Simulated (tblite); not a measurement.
C3H8NSi (charge +1): frequency calculation

- system: C3H8NSi, charge +1, SMILES [NH3+]C1C=C[SiH2]1
- method: GFN2-xTB, R-SCC (tblite 0.8.0)

The geometry was optimised with GFN2-xTB.

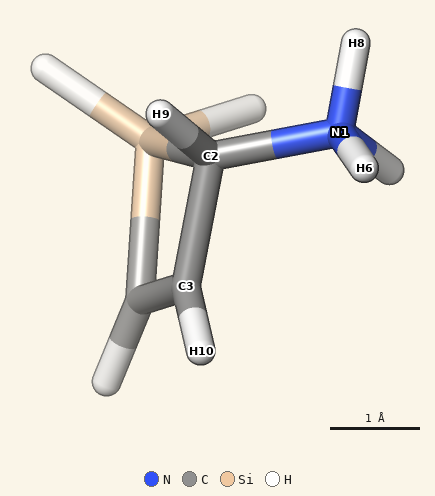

*The input geometry (stick view, seen at a tilt; atoms are numbered from 1 in the order of the input).*

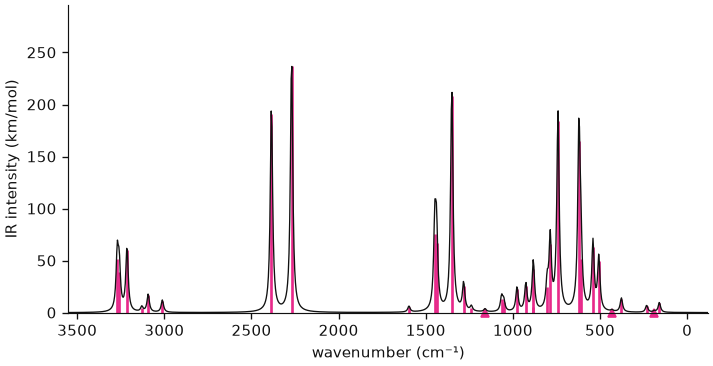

*Harmonic infrared spectrum, unscaled: sticks (degenerate modes added up, dark ones marked on the axis) with a Lorentzian envelope of 16 cm⁻¹ full width, scaled to the tallest stick.*

33 modes from 160 to 3270 cm⁻¹, none imaginary. The strongest line is at 2270 cm⁻¹ (237 km/mol).

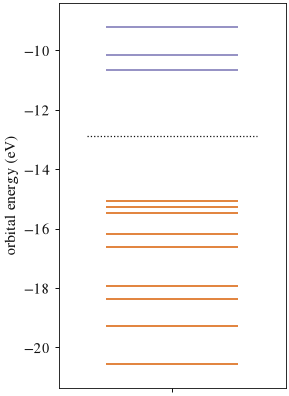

*Orbital energies near the frontier; the dotted line parts filled from empty levels, and levels within 0.02 eV of each other stand side by side.*

Highest filled −15.08 eV, lowest empty −10.68 eV, 4.40 eV apart.

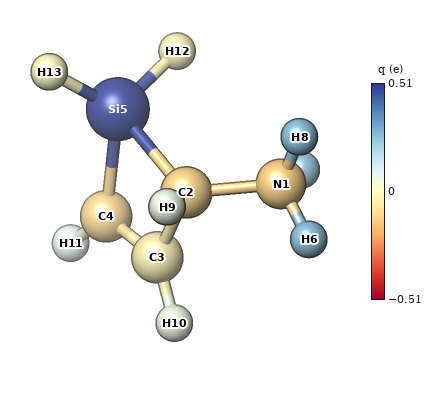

*Mulliken charges, as the colour of each atom (ball-and-stick view, seen at a tilt; atoms are numbered from 1 in the order of the input).*

By element: N −0.13, C −0.12 to −0.05, Si +0.49 and H −0.04 to +0.26 e.

The input that produced these results follows, with the program's output.

**Input (xtb_job.py)**
```python
import json
import numpy as np
from tblite.interface import Calculator
from tblite.interface import symbols_to_numbers
from ase.data import atomic_masses

symbols = list(map(str, np.loadtxt("geom.xyz", skiprows=2, usecols=0, dtype=str, ndmin=1)))
numbers = np.array(symbols_to_numbers(symbols))
positions = np.loadtxt("geom.xyz", skiprows=2, usecols=(1, 2, 3), ndmin=2) / 0.5291772

calculator = Calculator("GFN2-xTB", numbers, positions, charge=1, uhf=0)
calculator.set("verbosity", 0)
calculator.set("accuracy", 0.01)
sp = calculator.singlepoint()
h = 0.005  # bohr
n = positions.size
H, D = np.zeros((n, n)), np.zeros((n, 3))
for a in range(n):
    g, d = [], []
    for sign in (1, -1):
        x = positions.ravel().copy()
        x[a] += sign * h
        calculator.update(x.reshape(-1, 3))
        y = calculator.singlepoint()
        g.append(y.get('gradient').ravel())
        d.append(y.get('dipole'))
    H[a], D[a] = (g[0] - g[1]) / (2 * h), (d[0] - d[1]) / (2 * h)
mass = np.repeat(atomic_masses[numbers], 3)
H = (H + H.T) / 2 / np.sqrt(np.outer(mass, mass))
# project out translations and rotations
com = positions - atomic_masses[numbers] @ positions / atomic_masses[numbers].sum()
T = [np.tile(v, len(numbers)) for v in np.eye(3)] + [np.cross(com, v).ravel() for v in np.eye(3)]
U, sv, _ = np.linalg.svd((np.array(T) * np.sqrt(mass)).T)
Q = U[:, (sv > 1e-3 * sv.max()).sum():]
w, V = np.linalg.eigh(Q.T @ H @ Q)
freq = np.sign(w) * np.sqrt(np.abs(w)) * 5140.487
inten = (((Q @ V).T / np.sqrt(mass)) @ D) ** 2
inten = inten.sum(axis=1) * 974.88
print(f"E = {sp.get('energy'):.8f} Eh, max gradient {np.abs(sp.get('gradient')).max():.2e} Eh/bohr")
print("mode   frequency/cm^-1   IR/(km/mol)")
for i, (v, s) in enumerate(zip(freq, inten), 1):
    print(f"{i:4d} {v:14.2f} {s:14.3f}")
zpe = freq[freq > 0].sum() / 2 / 219474.63
print(f"imaginary modes: {(freq < -10).sum()}, zero-point energy {zpe:.6f} Eh = {zpe * 627.5095:.4f} kcal/mol")
out = {k: np.asarray(sp.get(k)).tolist() for k in ("energy", "gradient", "charges", "dipole", "orbital-energies", "orbital-occupations")}
out.update(symbols=symbols, positions=(positions * 0.529177210903).tolist(), frequencies=freq.tolist(), intensities=inten.tolist(), zpe=zpe)
json.dump(out, open("results.json", "w"))
```

**File geom.xyz**
```
13

N     -1.515114     0.528768     0.451714
C     -0.009351     0.451548     0.470541
C      0.582311     0.719576    -0.883752
C      1.290265    -0.373449    -1.182536
Si     0.875602    -1.334047     0.393301
H     -1.828868     1.475295     0.197259
H     -1.874132    -0.130011    -0.249127
H     -1.905161     0.285812     1.368717
H      0.333330     1.155045     1.228087
H      0.461603     1.630940    -1.446480
H      1.902821    -0.524878    -2.053319
H     -0.189951    -2.330386     0.287168
H      1.876644    -1.554203     1.418428
```

Launch command:
```bash
python xtb_job.py
```

**Output**
```
E = -14.65063094 Eh, max gradient 2.81e-05 Eh/bohr
mode   frequency/cm^-1   IR/(km/mol)
   1         159.55          9.169
   2         188.48          1.214
   3         232.38          6.473
   4         377.41         12.943
   5         431.35          1.318
   6         507.01         49.569
   7         540.47         63.544
   8         610.13         51.710
   9         621.10        165.138
  10         741.21        184.437
  11         785.74         66.003
  12         803.27         24.222
  13         882.53         42.118
  14         885.36          5.116
  15         925.68         25.302
  16         976.33         22.545
  17        1052.64          9.913
  18        1064.87         13.501
  19        1159.82          2.777
  20        1238.39          4.749
  21        1282.60         25.891
  22        1350.58        208.543
  23        1437.96         67.039
  24        1447.81         75.711
  25        1596.37          5.529
  26        2269.89        236.588
  27        2385.41        191.040
  28        3011.33         11.387
  29        3092.74         16.522
  30        3129.02          4.791
  31        3214.20         59.769
  32        3258.86         39.524
  33        3270.06         51.705
imaginary modes: 0, zero-point energy 0.102359 Eh = 64.2314 kcal/mol
```

**Summary**

```tsv
quantity	value
outcome	converged
total energy	−14.650631 hartree
basis functions	33
largest force	0.002 eV/Å
HOMO	−15.08 eV
LUMO	−10.68 eV
zero-point energy	0.102359 hartree
wavenumbers, lowest and highest	160 and 3270 cm⁻¹
hardware	1 thread of Intel Xeon @ 2.50GHz (Skylake/Cascade Lake), 189 GiB of memory available, shared host
wall time	1.7 s
peak memory	0.067 GiB
```
